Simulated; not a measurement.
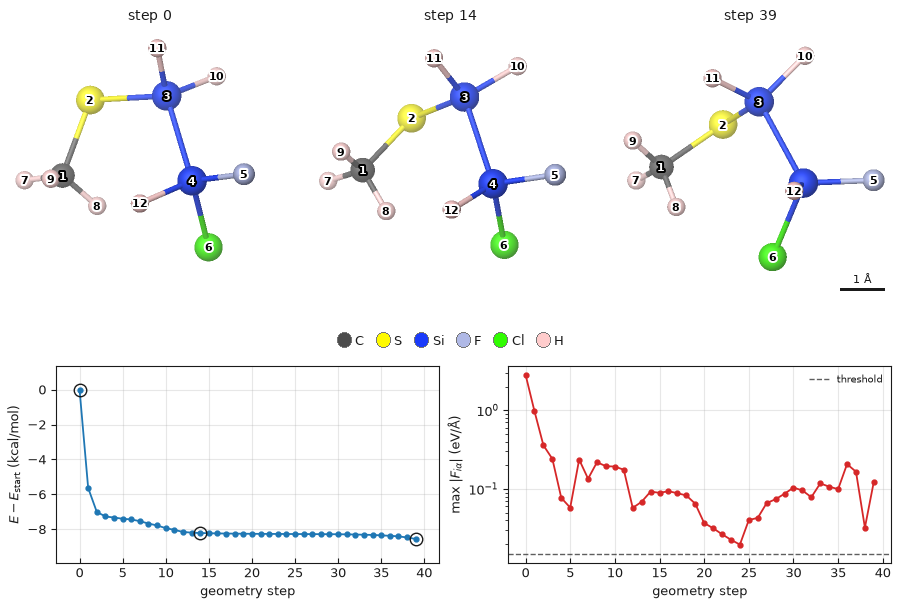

Frames of a relaxation of CH6ClFSSi2, marked on the history of the run. Style: ball-and-stick. Shown at a tilt.

The run was meant to prepare an end point of a later path (torsion) calculation, from a guessed geometry; whether the relaxed structure still is that end point isn't judged here.

All numbers below come from an electronic-structure code, RKS LDA/def2-SVP. (no spin polarisation; force threshold 0.015 eV/Å; at most 40 steps)

### What happens along the run?

The relaxation stopped without meeting its thresholds, so the last structure isn't shown to be converged. It used up its limit of 40 steps. After 39 geometry steps the energy has fallen by 8.55 kcal/mol. Largest force component: 2.8 eV/Å at the start, 0.12 eV/Å at the end. The largest move after the best rigid fit is that of H12, 1.50 Å. By element the largest moves are H 1.50 Å, F 1.33 Å, S 1.07 Å, Cl 0.98 Å, C 0.30 Å, Si 0.28 Å. Among the contacts that change: Si4–F5 1.553 → 1.625 Å, Si3–Si4 2.284 → 2.348 Å, C1–S2 1.868 → 1.813 Å, Si3–H11 1.462 → 1.514 Å. Among the angles between lasting bonds that change: Si3–Si4–H12 109.2° → 117.1°, S2–Si3–Si4 115.8° → 110.8°, C1–S2–Si3 103.1° → 98.2°. Among other motions, groups turn about Si3–Si4 by about 80°, S2–Si3 by about 70°. From step 0 to 14: S2 moves most (0.79 Å), energy −8.21 kcal/mol. From step 14 to 39: H12 moves most (1.20 Å), energy −0.34 kcal/mol.

```
step  E − E(0), kcal/mol  largest force component, eV/Å
   0                0.00                         2.8307
   1               -5.64                         0.9705
   2               -7.00                         0.3587
   3               -7.27                         0.2415
   4               -7.33                         0.0771
   5               -7.40                         0.0580
   6               -7.44                         0.2366
   7               -7.53                         0.1351
   8               -7.67                         0.2190
   9               -7.78                         0.1947
  10               -7.93                         0.1931
  12               -8.15                         0.0575
  13               -8.19                         0.0689
  15               -8.23                         0.0894
  16               -8.24                         0.0938
  18               -8.25                         0.0828
  19               -8.25                         0.0651
  21               -8.26                         0.0318
  22               -8.27                         0.0266
  24               -8.27                         0.0197
  25               -8.27                         0.0403
  27               -8.28                         0.0663
  28               -8.28                         0.0742
  30               -8.28                         0.1043
  31               -8.29                         0.0958
  33               -8.31                         0.1178
  34               -8.32                         0.1071
  36               -8.37                         0.2070
  37               -8.40                         0.1660
  39               -8.55                         0.1240
```

Timing: the LDA/def2-SVP relaxation behind this (12 atoms in its input) lasted 81 s of wall time on 2 threads of Intel Xeon Platinum 8488C (Sapphire Rapids), with a peak memory of 0.2 GiB. The command was `dft run input.yaml --threads 2 --pin off --max-ram 3072MiB --backend cpu --events-out ev --progress --plain --runs-dir out`. The host was shared, and the program was a development build.
